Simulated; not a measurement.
A series of calculations on HfH₃OCl₃

**1. Relaxation**

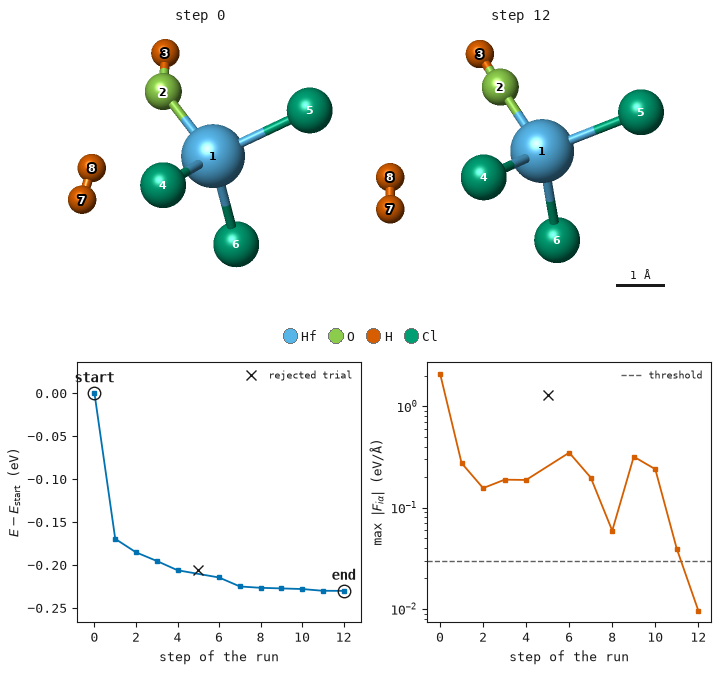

First and last geometry of a relaxation of HfH$_{3}$OCl$_{3}$, with the history of the run. A ball-and-stick model, seen at a tilt.

The run was meant to prepare an end point of a later path (reaction) calculation, from a guessed geometry; whether the relaxed structure still is that end point isn't judged here.

Level of theory: RKS PBE0-D4/def2-SVP. Settings: no spin polarisation; force threshold 0.03 eV/Å; at most 50 steps.

### Read the history and describe the run.

It converged. Over 11 accepted moves (12 points after the start) the energy falls by 0.230 eV. Largest force component: 2.1 eV/Å at the start, 0.0096 eV/Å at the end. The line search rejected the trial step at point 5 of the run, counted from 0. The atom that moves furthest after the best rigid fit is H8 (0.53 Å). Largest moves by element: H 0.53 Å, O 0.38 Å, Cl 0.27 Å, Hf 0.22 Å. Some distances before and after: Hf1–H8 2.786 → 3.498 Å, Hf1–H7 3.050 → 3.562 Å, Hf1–O2 2.000 → 1.888 Å, H7–H8 0.720 → 0.761 Å. Bond angles that change, for instance: Hf1–O2–H3 145.4° → 178.7°.

```csv
step,"E − E(0), eV","largest force component, eV/Å",note
0,0.0000,2.1037,
1,-0.1694,0.2753,
2,-0.1851,0.1559,
3,-0.1951,0.1887,
4,-0.2060,0.1876,
5,-0.2055,1.2886,rejected
6,-0.2144,0.3488,
7,-0.2248,0.1982,
8,-0.2264,0.0592,
9,-0.2271,0.3185,
10,-0.2278,0.2395,
11,-0.2299,0.0391,
12,-0.2300,0.0096,
```

Limits of the set-up: the start holds two separate molecules, 2.2 Å apart at their closest, whose relative position is a soft coordinate.

**2. Relaxation**

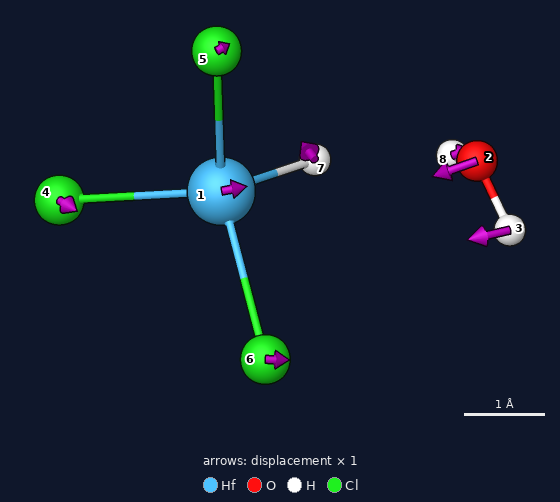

A relaxation of HfH3OCl3. The starting structure is drawn; purple arrows show the displacements, at their true length. The two geometries are superimposed by the best rigid fit.

A ball-and-stick model, seen face on.

The run was meant to prepare an end point of a later path (reaction) calculation, from a guessed geometry; whether the relaxed structure still is that end point isn't judged here.

Level of theory: RKS PBE0-D4/def2-SVP. (no spin polarisation; force threshold 0.03 eV/Å; at most 50 steps)

**Describe the change and its energy.**

After 11 geometry steps the energy has fallen by 15.3 kcal/mol. The largest force component goes from 0.85 to 0.02 eV/Å. O2 moves most after the best rigid fit: 0.62 Å. Largest moves by element: O 0.62 Å, H 0.60 Å, Hf 0.34 Å, Cl 0.34 Å. Near-neighbour distances that change, for instance: Hf1–O2 3.254 → 2.314 Å, Hf1–H3 3.677 → 2.879 Å, Hf1–H8 3.017 → 2.904 Å, Hf1–Cl6 2.337 → 2.386 Å. New bonds form, among them: Hf1–O2 (3.25 → 2.31 Å). Among the angles between lasting bonds that change: Cl6–Hf1–H7 107.6° → 119.5°, Cl4–Hf1–H7 102.7° → 92.4°, Cl4–Hf1–Cl6 109.3° → 101.7°. Cost: 32 s on 2 threads of Intel(R) Xeon(R) 6975P-C (Granite Rapids), on a shared host, peak memory 0.31 GiB.

**3. Path**

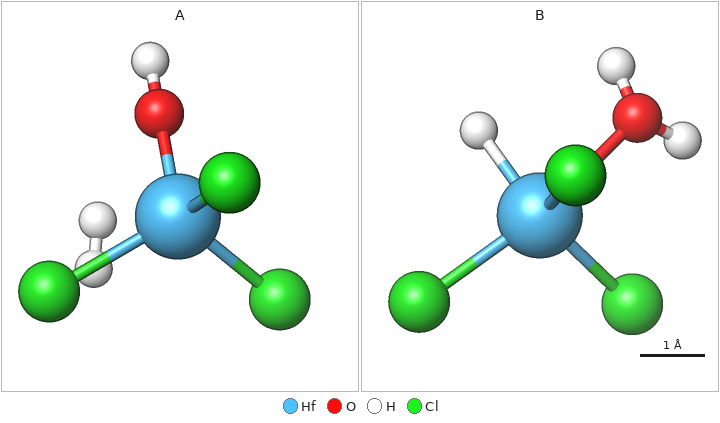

The two relaxed end points of a path for HfH3OCl3, made up at the start of HfHOCl₃ and H$_{2}$. A ball-and-stick model, seen from a free direction.

Theory: RKS PBE0-D4/def2-SVP.

Settings: 5 movable images; climbing image; force threshold 0.03 eV/Å; iteration limit 60.

Start:
```xyz
8

Hf   -0.2447    0.2451   -0.0639
O    -0.4363    0.2298    1.8140
H    -0.5451    0.2403    2.7644
Cl    2.0230    0.4238   -0.6405
Cl   -1.3873    2.1100   -0.9032
Cl   -1.1840   -1.7010   -0.9782
H     1.5744   -2.5425    1.2035
H     1.2597   -2.2734    1.8417
```

End:
```xyz
8

Hf    0.3878   -0.1423   -0.1238
O    -0.4104   -0.6081    1.9981
H    -1.1563   -1.2227    2.0531
Cl    1.6312   -0.2320   -2.0994
Cl   -0.0736    2.1340    0.2068
Cl   -1.3654   -1.6944   -0.5841
H     1.8228   -0.6721    0.8947
H     0.2236   -0.8303    2.6924
```

### Predict the minimum-energy path and its barrier.

The highest point, image 4, lies 1.34 eV above the start and 0.49 eV above the end; the end is at +0.84 eV relative to the start. Breaking: H7–H8 (0.76 → 1.05 at the top → 2.41 Å). Forming: Hf1–H7 (3.56 → 2.00 at the top → 1.84 Å), O2–H8 (3.02 → 1.20 at the top → 0.97 Å). The band converged in 37 iterations. The largest component of the band force went from 12 to 0.019 eV/Å. The climbing image converged on the top of the path. Its vibrational analysis gives one imaginary mode (1100i cm⁻¹), as a transition state must have.

Energies of the converged images:

```json
{"image": "0", "path (Å)": "0.00", "E (eV)": "0.000"}
{"image": "1", "path (Å)": "1.88", "E (eV)": "0.009"}
{"image": "2", "path (Å)": "3.76", "E (eV)": "0.011"}
{"image": "3", "path (Å)": "5.64", "E (eV)": "0.051"}
{"image": "4", "path (Å)": "7.52", "E (eV)": "1.337"}
{"image": "5", "path (Å)": "8.26", "E (eV)": "0.942"}
{"image": "6", "path (Å)": "8.99", "E (eV)": "0.843"}
```

The geometry at the top of the path:

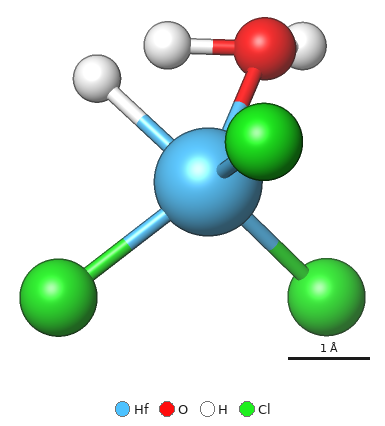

Limits of the set-up: the start holds two separate molecules, 3.0 Å apart at their closest, whose relative position is a soft coordinate.

Cost: 7.2 min on 2 threads of Intel(R) Xeon(R) 6975P-C (Granite Rapids), with other jobs on the host, peak memory 0.31 GiB.
